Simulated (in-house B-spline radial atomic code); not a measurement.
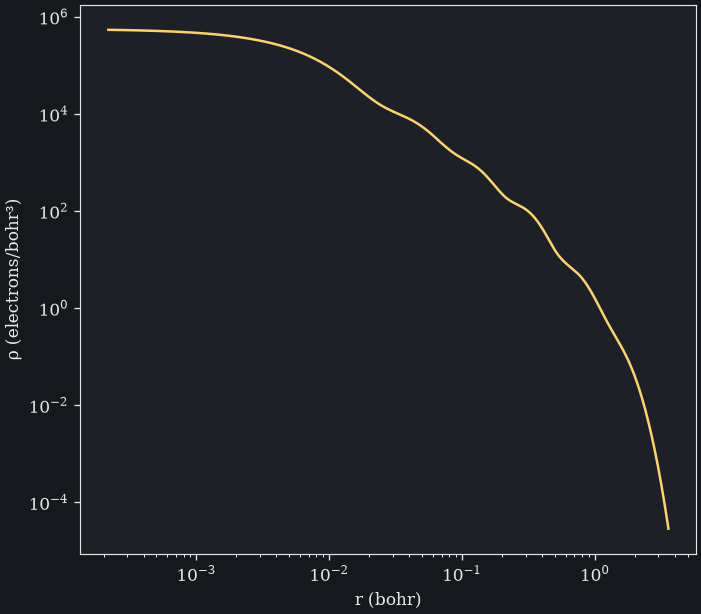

U¹⁰⁺ (Z = 92, 82 electrons); electrons: [Xe] 4f14 5d10 6s2 6p2 (high spin). The calculation used an in-house B-spline radial code at this level: non-relativistic HSE06, spin-polarised, spherical density, exact exchange averaged over the configuration, point nucleus, basis-set limit.

The plot shows the electron density ρ(r) on a logarithmic scale.

Q: Describe it and give its main numbers.

Answer: The density falls from 540000 electrons/bohr³ at the inner end (r = 0.00022 bohr) to 0.001 at r = 2.85 bohr, a common measure of the size of an atom or ion. At the nucleus d ln ρ/dr is −180 per bohr, near the cusp value −2Z = −184. The steps in the slope mark the shells; the radial density has its minima at 0.021, 0.084 and 0.22 bohr.

Time and hardware: the calculation behind this took 2.3 s on one thread (processor not recorded).
